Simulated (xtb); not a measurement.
**Run report: BSiHClF3, geometry relaxation (part 1 of 2)**

- system: BSiHClF3, SMILES F[Si](F)(F)BCl
- method: GFN2-xTB (xtb 6.7.1)

The geometry comes from this level: GFN2-xTB.

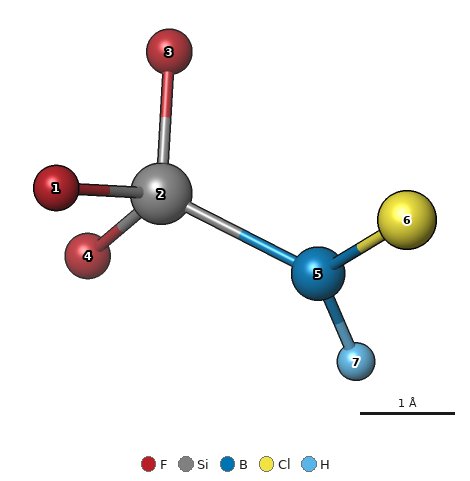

**Figure 1.** The structure as given in the input (ball-and-stick view, seen at a tilt; atoms are numbered from 1 in the order of the input). Bond lengths as drawn: B–Cl 1.68 Å, B–H 1.18 Å, B–Si 1.95 Å and F–Si 1.60 Å.

## Input file (geom.xyz)
```
7

F      0.61545000    -1.12779000     1.57029000
Si     0.07246000    -0.73871000     0.12033000
F     -1.30205000    -1.54919000     0.05212000
F      1.01600000    -1.61255000    -0.82563000
B     -0.01842000     1.16530000    -0.30681000
Cl    -0.96307000     2.22878000     0.59531000
H      0.57963000     1.63415000    -1.20560000
```

## File xcontrol
```
$chrg 0
$spin 0
$end
```

Run on 1 thread of Intel Xeon (Granite Rapids), 16 GiB of memory available, shared host.

Launched with:
```bash
xtb geom.xyz --input xcontrol --ohess tight --parallel 1 > out.txt
```

## The program's output
```
* xtb version 6.7.1
   ID    Z sym.   atoms
    1    9 F      1, 3, 4
    2   14 Si     2
    3    5 B      5
    4   17 Cl     6
    5    1 H      7

           -------------------------------------------------
          |                Calculation Setup                |
           -------------------------------------------------

          program call               : xtb geom.xyz --input xcontrol --ohess tight --parallel 1
          coordinate file            : geom.xyz
          omp threads                :                     1

           -------------------------------------------------
          |                 G F N 2 - x T B                 |
           -------------------------------------------------

      * Hamiltonian:
        H0-scaling (s, p, d)           1.850000    2.230000    2.230000
        zeta-weighting                 0.500000
      * Dispersion:
        s8                             2.700000
        a1                             0.520000
        a2                             5.000000
        s9                             5.000000
      * Repulsion:
        kExp                           1.500000    1.000000
        rExp                           1.000000
      * Coulomb:
        alpha                          2.000000
        third order                    shell-resolved
        anisotropic                    true
        a3                             3.000000
        a5                             4.000000
        cn-shift                       1.200000
        cn-exp                         4.000000
        max-rad                        5.000000

          ...................................................
          :                      SETUP                      :
          :.................................................:
          :  # basis functions                  37          :
          :  # atomic orbitals                  35          :
          :  # shells                           15          :
          :  # electrons                        36          :
          :  max. iterations                   250          :
          :  Hamiltonian                  GFN2-xTB          :
          :  restarted?                      false          :
          :  GBSA solvation                  false          :
          :  PC potential                    false          :
          :  electronic temp.          300.0000000     K    :
          :  accuracy                    1.0000000          :
          :  -> integral cutoff          0.2500000E+02      :
          :  -> integral neglect         0.1000000E-07      :
          :  -> SCF convergence          0.1000000E-05 Eh   :
          :  -> wf. convergence          0.1000000E-03 e    :
          :  Broyden damping             0.4000000          :
          :  net charge                          0          :
          :  unpaired electrons                  0          :
          ...................................................

 iter      E             dE          RMSdq      gap      omega  full diag
   1    -22.3987700 -0.223988E+02  0.104E+01    3.35       0.0  T
   2    -22.4704122 -0.716422E-01  0.623E+00    2.29       1.0  T
   3    -22.4665084  0.390379E-02  0.336E+00    3.33       1.0  T
   4    -22.4886851 -0.221767E-01  0.157E+00    2.75       1.0  T
   5    -22.4934476 -0.476247E-02  0.729E-01    2.88       1.0  T
   6    -22.4935248 -0.772513E-04  0.256E-01    2.95       1.0  T
   7    -22.4936635 -0.138616E-03  0.194E-01    2.90       1.0  T
   8    -22.4937485 -0.850171E-04  0.302E-02    2.92       1.3  T
   9    -22.4937491 -0.607405E-06  0.254E-02    2.92       1.5  T
  10    -22.4937503 -0.119374E-05  0.160E-02    2.92       2.4  T
  11    -22.4937507 -0.415550E-06  0.109E-02    2.92       3.5  T
  12    -22.4937509 -0.244572E-06  0.198E-03    2.92      19.1  T
  13    -22.4937509 -0.336025E-08  0.994E-04    2.92      38.0  T
  14    -22.4937509 -0.238104E-08  0.347E-04    2.92     108.9  T

   *** convergence criteria satisfied after 14 iterations ***

         #    Occupation            Energy/Eh            Energy/eV
      -------------------------------------------------------------
         1        2.0000           -1.0745985             -29.2413
       ...           ...                  ...                  ...
        12        2.0000           -0.5232274             -14.2377
        13        2.0000           -0.5226517             -14.2221
        14        2.0000           -0.5226176             -14.2211
        15        2.0000           -0.5086240             -13.8404
        16        2.0000           -0.4862790             -13.2323
        17        2.0000           -0.4837783             -13.1643
        18        2.0000           -0.4292967             -11.6818 (HOMO)
        19                         -0.3220270              -8.7628 (LUMO)
        20                         -0.1860517              -5.0627
        21                         -0.1467773              -3.9940
        22                         -0.0777689              -2.1162
        23                         -0.0614999              -1.6735
       ...                                ...                  ...
        35                          0.9585657              26.0839
      -------------------------------------------------------------
                  HL-Gap            0.1072697 Eh            2.9190 eV
             Fermi-level           -0.3756618 Eh          -10.2223 eV

 SCC (total)                   0 d,  0 h,  0 min,  0.008 sec
 SCC setup                      ...        0 min,  0.000 sec (  0.802%)
 Dispersion                     ...        0 min,  0.000 sec (  0.246%)
 classical contributions        ...        0 min,  0.000 sec (  0.106%)
 integral evaluation            ...        0 min,  0.001 sec ( 10.812%)
 iterations                     ...        0 min,  0.005 sec ( 58.389%)
 molecular gradient             ...        0 min,  0.002 sec ( 27.129%)
 printout                       ...        0 min,  0.000 sec (  2.350%)

         :::::::::::::::::::::::::::::::::::::::::::::::::::::
         ::                     SUMMARY                     ::
         :::::::::::::::::::::::::::::::::::::::::::::::::::::
         :: total energy             -22.425907089316 Eh    ::
         :: gradient norm              0.000452336711 Eh/a0 ::
         :: HOMO-LUMO gap              2.918956217263 eV    ::
         ::.................................................::
         :: SCC energy               -22.493748461489 Eh    ::
         :: -> isotropic ES            0.068341824968 Eh    ::
         :: -> anisotropic ES          0.000183457303 Eh    ::
         :: -> anisotropic XC         -0.005045839129 Eh    ::
         :: -> dispersion             -0.004432071340 Eh    ::
         :: repulsion energy           0.067841372174 Eh    ::
         :: add. restraining           0.000000000000 Eh    ::
         :: total charge               0.000000000000 e     ::
         :::::::::::::::::::::::::::::::::::::::::::::::::::::

      -----------------------------------------------------------
     |                   =====================                   |
     |                        A N C O P T                        |
     |                   =====================                   |
     |               Approximate Normal Coordinate               |
     |                Rational Function Optimizer                |
      -----------------------------------------------------------
      -----------------------------------------------------------
     |                   =====================                   |
     |                        A N C O P T                        |
     |                   =====================                   |
     |               Approximate Normal Coordinate               |
     |                Rational Function Optimizer                |
      -----------------------------------------------------------

          ...................................................
          :                      SETUP                      :
          :.................................................:
          :   optimization level             tight          :
          :   max. optcycles                   200          :
          :   ANC micro-cycles                  20          :
          :   degrees of freedom                15          :
          :.................................................:
          :   RF solver                   davidson          :
          :   write xtbopt.log                true          :
          :   linear?                        false          :
          :   energy convergence         0.1000000E-05 Eh   :
          :   grad. convergence          0.8000000E-03 Eh/α :
          :   maxmium RF displ.          1.0000000          :
          :   Hlow (freq-cutoff)         0.1000000E-01      :
          :   Hmax (freq-cutoff)         5.0000000          :
          :   S6 in model hess.         20.0000000          :
          ...................................................

generating ANC from exact Hessian ...
Using Lindh-Hessian (1995)
 Shifting diagonal of input Hessian by    3.8464429808384559E-003
 Lowest  eigenvalues of input Hessian
    0.000000    0.000000    0.000000    0.000000    0.000000    0.000000
    0.010000    0.015752    0.018895    0.051174    0.058365    0.066065
    0.155790    0.184013    0.185910    0.329657    0.721305    1.300513
 Highest eigenvalues
    0.329657    0.721305    1.300513    1.538002    1.852824    1.857833

........................................................................
.............................. CYCLE    1 ..............................
........................................................................

 iter      E             dE          RMSdq      gap      omega  full diag
   1    -22.4937509 -0.224938E+02  0.308E-04    2.92       0.0  T
   2    -22.4937509 -0.181998E-09  0.233E-04    2.92     162.0  T
   3    -22.4937509 -0.198977E-09  0.890E-05    2.92     424.7  T
     SCC iter.                  ...        0 min,  0.001 sec
     gradient                   ...        0 min,  0.002 sec
 * total energy  :   -22.4259071 Eh     change       -0.3384812E-09 Eh
   gradient norm :     0.0004530 Eh/α   predicted     0.0000000E+00 (-100.00%)
   displ. norm   :     0.0039841 α      lambda       -0.4383057E-06
   maximum displ.:     0.0029188 α      in ANC's #6, #3, #1, ...

   *** GEOMETRY OPTIMIZATION CONVERGED AFTER 1 ITERATIONS ***

------------------------------------------------------------------------
 total energy gain   :        -0.0000000 Eh       -0.0000 kcal/mol
 total RMSD          :         0.0000001 a0        0.0000 Å
 total power (kW/mol):        -0.0000009 (step)   -0.0002 (real)
------------------------------------------------------------------------

 ANCopt (total)                0 d,  0 h,  0 min,  0.005 sec
 optimizer setup                ...        0 min,  0.000 sec (  2.442%)
 model hessian                  ...        0 min,  0.000 sec (  5.286%)
 ANC generation                 ...        0 min,  0.000 sec (  1.842%)
 coordinate transformation      ...        0 min,  0.000 sec (  0.120%)
 single point calculation       ...        0 min,  0.004 sec ( 84.509%)
 optimization log               ...        0 min,  0.000 sec (  1.586%)
 hessian update                 ...        0 min,  0.000 sec (  0.011%)
 rational function              ...        0 min,  0.000 sec (  2.715%)

================
 final structure:
================
7
 xtb: 6.7.1
F            0.61545000000000       -1.12779000000000        1.57029000000000
Si           0.07246000000000       -0.73871000000000        0.12033000000000
F           -1.30205000000000       -1.54919000000000        0.05212000000000
F            1.01600000000000       -1.61255000000000       -0.82563000000000
B           -0.01842000000000        1.16530000000000       -0.30681000000000
Cl          -0.96307000000000        2.22878000000000        0.59531000000000
H            0.57963000000000        1.63415000000000       -1.20560000000000

 Bond Distances (Angstroems)
 ---------------------------
F1-Si2=1.5964        Si2-F1=1.5964        Si2-F3=1.5971        Si2-F4=1.5965        Si2-B5=1.9534        F3-Si2=1.5971
F4-Si2=1.5965        B5-Si2=1.9534        B5-Cl6=1.6844        B5-H7=1.1770         Cl6-B5=1.6844        H7-B5=1.1770
 B  H  Rav=1.1770 sigma=0.0000  Rmin=1.1770  Rmax=1.1770     1
 Si B  Rav=1.9534 sigma=0.0000  Rmin=1.9534  Rmax=1.9534     1
 Si F  Rav=1.5967 sigma=0.0003  Rmin=1.5964  Rmax=1.5971     3
 Cl B  Rav=1.6844 sigma=0.0000  Rmin=1.6844  Rmax=1.6844     1

 selected bond angles (degree)
 --------------------
F3-Si2-F1=102.00               F4-Si2-F1=101.76               F4-Si2-F3=101.86               B5-Si2-F1=116.87
B5-Si2-F3=116.44               B5-Si2-F4=115.56               Cl6-B5-Si2=121.63              H7-B5-Si2=122.11
H7-B5-Cl6=116.26

 selected dihedral angles (degree)
 ---------------------------------
Cl6-B5-Si2-F1=299.92          Cl6-B5-Si2-F3= 60.72          Cl6-B5-Si2-F4=180.21          H7-B5-Si2-F1=119.98
H7-B5-Si2-F3=240.79           H7-B5-Si2-F4=  0.28
           -------------------------------------------------
          |                Final Singlepoint                |
           -------------------------------------------------

          ...................................................
          :                      SETUP                      :
          :.................................................:
          :  # basis functions                  37          :
          :  # atomic orbitals                  35          :
          :  # shells                           15          :
          :  # electrons                        36          :
          :  max. iterations                   250          :
          :  Hamiltonian                  GFN2-xTB          :
          :  restarted?                      false          :
          :  GBSA solvation                  false          :
          :  PC potential                    false          :
          :  electronic temp.          300.0000000     K    :
          :  accuracy                    1.0000000          :
          :  -> integral cutoff          0.2500000E+02      :
          :  -> integral neglect         0.1000000E-07      :
          :  -> SCF convergence          0.1000000E-05 Eh   :
          :  -> wf. convergence          0.1000000E-03 e    :
          :  Broyden damping             0.4000000          :
          :  net charge                          0          :
          :  unpaired electrons                  0          :
          ...................................................

 iter      E             dE          RMSdq      gap      omega  full diag
   1    -22.4937509 -0.224938E+02  0.507E-05    2.92       0.0  T
   2    -22.4937509 -0.307310E-11  0.410E-05    2.92     922.4  T
   3    -22.4937509 -0.153122E-11  0.373E-05    2.92    1014.0  T

   *** convergence criteria satisfied after 3 iterations ***
```

The xtb run behind this (7 atoms in its input) took 0.18 s of wall time on one thread of Intel Xeon 6975P-C (Granite Rapids). The machine was shared, so the time is rough.
